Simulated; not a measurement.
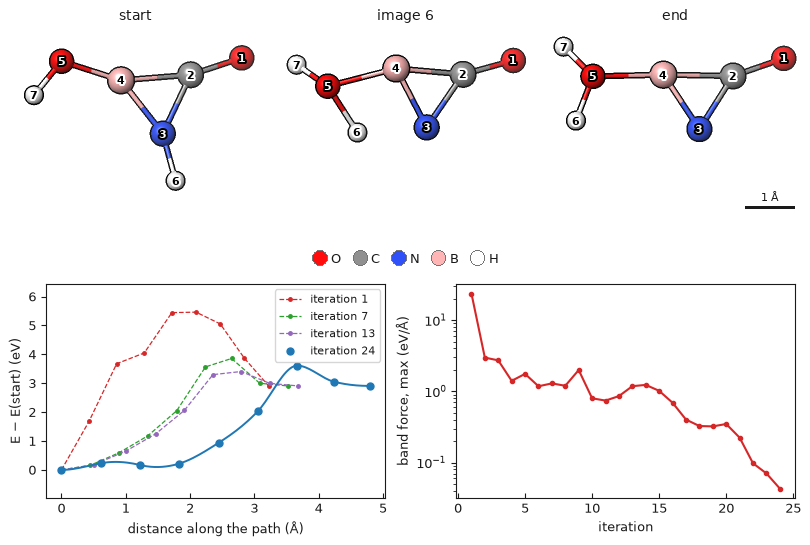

NEB run on CH₂BNO₂. Images are numbered from 0 (start) to 8 (end). The plot follows the band through its iterations. A ball-and-stick model, seen at a tilt.

Computed with UKS B3LYP-D4/def2-SVP. Settings: 7 movable images; climbing image; force threshold 0.05 eV/Å; iteration limit 60; starting path through a guess of the saddle point.

Q: How did the profile develop, and is the result final?

A: The run is converged, with reservations. The band converged in 24 iterations. The largest component of the band force went from 24 to 0.043 eV/Å. The climbing image converged on the top of the path. Its vibrational analysis gives one imaginary mode (1621i cm⁻¹), as a transition state must have. The first iteration put the highest image at 5.46 eV. The energy climbs by 3.61 eV to image 6 and then falls by 0.70 eV, so the end point sits at +2.91 eV.

The run took 5.5 min on 2 threads of AMD EPYC 7R43 64-Core Processor (Zen 3) (shared host), peak memory 0.23 GiB.
